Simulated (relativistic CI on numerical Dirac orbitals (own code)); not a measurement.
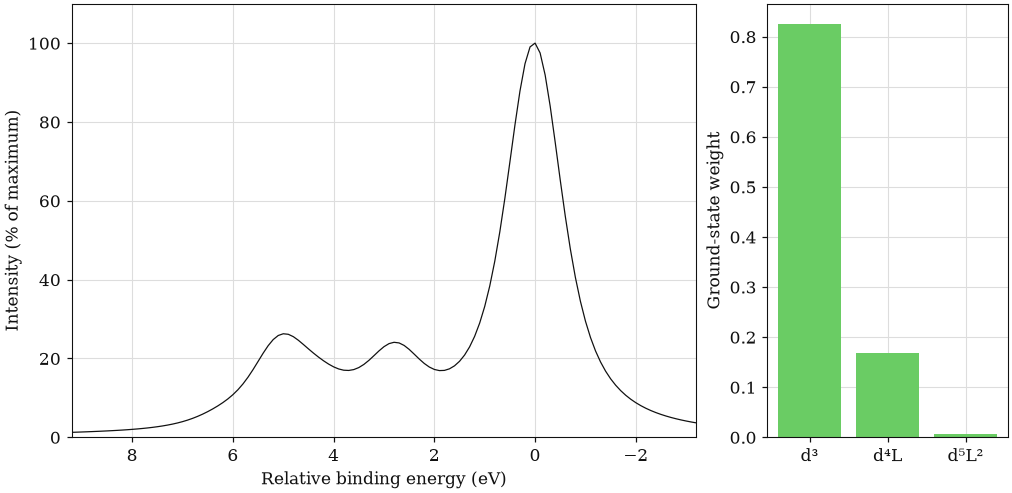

1s photoemission of nominal V²⁺ (d³) with Δ = 5.5, U_dd = 4.8, U_pd = 5.6, 10Dq = 1.25 (ligand 0.9), V(eg) = 1.25, V(t2g) = −0.67 eV, final-state hopping scaled by 0.9. Charge-transfer multiplet model of a cubic metal–ligand cluster, up to 2 ligand holes (L), atomic integrals computed for Dirac–Coulomb–Breit ions and scaled by 0.7, 300 K, Voigt broadening (Lorentzian 1.1 eV, Gaussian 0.6 eV). Energies are counted from the highest peak in the lower part of the range.

> Describe the spectrum and the ground state.

The main maxima lie at 0.0 eV (100), 2.8 eV (24) and 5.0 eV (26), heights in % of the largest. The ground state is 82 % d³, 17 % d⁴L and 1 % d⁵L², with 3.18 d electrons and S = 1.50.
